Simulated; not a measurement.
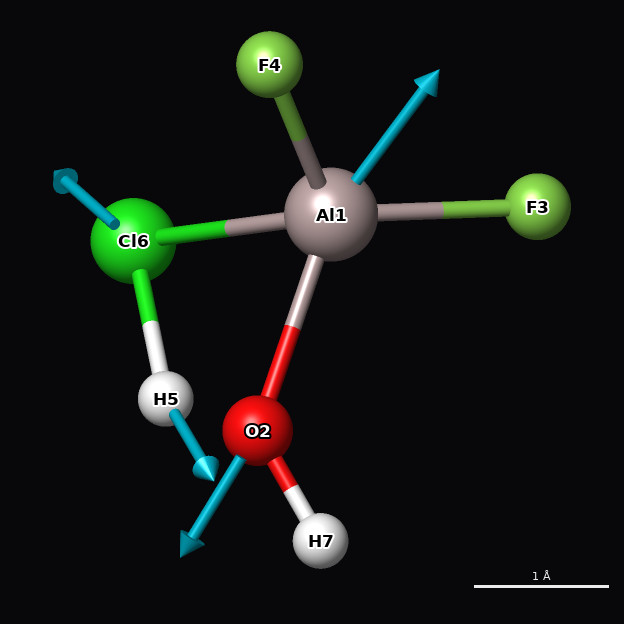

Arrows show the forces on the atoms, 0.6 Å of arrow for 1 eV/Å; forces under a tenth of the largest aren't drawn. Level of theory: PBE0-D4/def2-SVP.

> On which atom is the force largest, and how large is it?

On Al1: 1.80 eV/Å.

List the force components in the frame of the picture (x right, y up, z towards the viewer), in eV/Å.

```csv
atom,Fx,Fy,Fz
Al1,1.05,1.41,0.39
O2,−0.77,−1.26,−0.22
F3,0.00,−0.01,0.00
F4,0.00,0.00,0.00
H5,0.50,−0.85,1.07
Cl6,−0.77,0.68,−1.23
H7,−0.01,0.03,−0.02
```

The PBE0-D4/def2-SVP run behind this (7 atoms in its input) took 22 s (wall time) on 4 threads of AMD EPYC 9R14. The host was shared, so the time is rough. The program was a development build.
